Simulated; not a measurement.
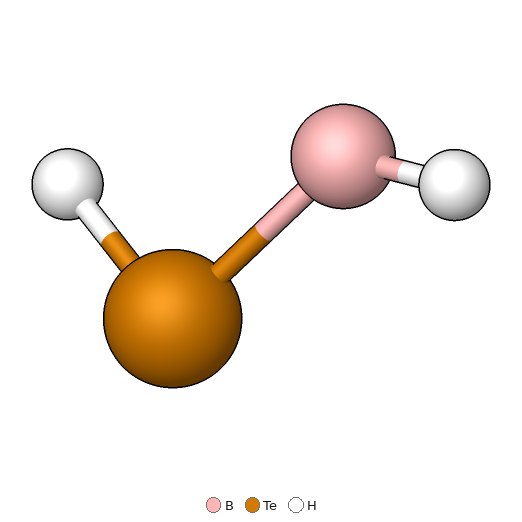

Ball-and-stick drawing of a structure.

The species is neutral and a spin doublet.

What does the picture show?

The molecule is BH2Te. SMILES: `[BH][TeH]`. Among its groups: B–H bond. The point group is Cs. It is an open-shell species. All atoms lie on one plane. Coordination: 1 B bent; 1 Te bent.

More results for the same structure follow; atom numbers are the same in all pictures, views and colours differ. Computed geometry: PBE0-D4/def2-TZVP optimisation. No frequency run is at hand to confirm it as a minimum.

**Electronic properties**

No frequency run is at hand to confirm it as a minimum. Properties computed with UKS B3LYP-D4/def2-TZVPP, core potentials on Te.

**What is the ⟨S²⟩ of the determinant?**

0.755.

**Dipole moment**

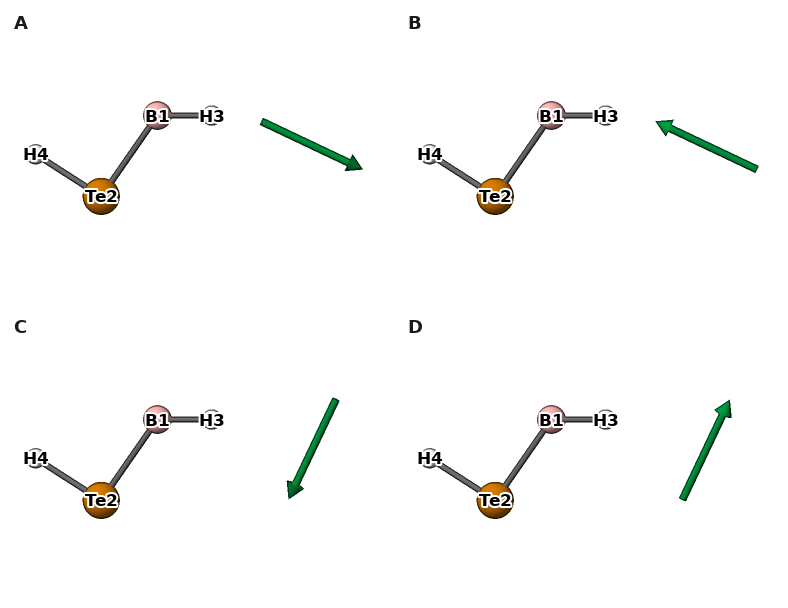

The same molecule four times, each with an arrow. No frequency run is at hand to confirm it as a minimum. Method: UKS PBE0-D4/def2-TZVP, core potentials on Te.

**Which arrow points along the dipole moment, from the negative to the positive end?**

C. The dipole moment is 0.82 D; it points from the side of H3 to the side of Te2, H4 (the outermost atoms at the two ends).

**Charges**

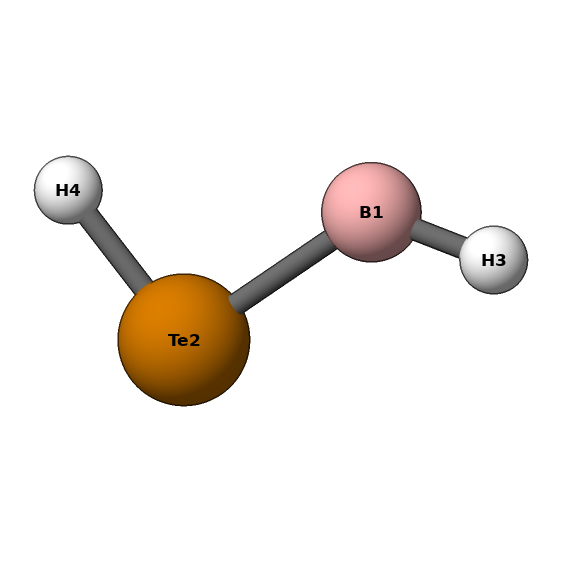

The questions are on Mulliken charges. No frequency run is at hand to confirm it as a minimum. Level of theory: UKS PBE0-D4/def2-TZVP, core potentials on Te.

Give the Mulliken charges atom by atom.

```csv
atom,value (e)
B1,−0.19
Te2,0.06
H3,0.06
H4,0.07
```

Mulliken values depend strongly on the basis set and can even reverse the polarity of a bond.

Wall time of the runs with 4 atoms in the input: B3LYP-D4/def2-TZVPP, 1.4 s; PBE0-D4/def2-TZVP relaxation, 8.5 s. They ran on 2 threads of Arm Neoverse V2. Launch command: `dft run in.yaml --threads 2 --pin off --events-out ev --progress --plain --max-ram 4352MiB`. The times give a sense of scale, and aren't a controlled comparison. The hosts were shared with other jobs. The program was a development build.
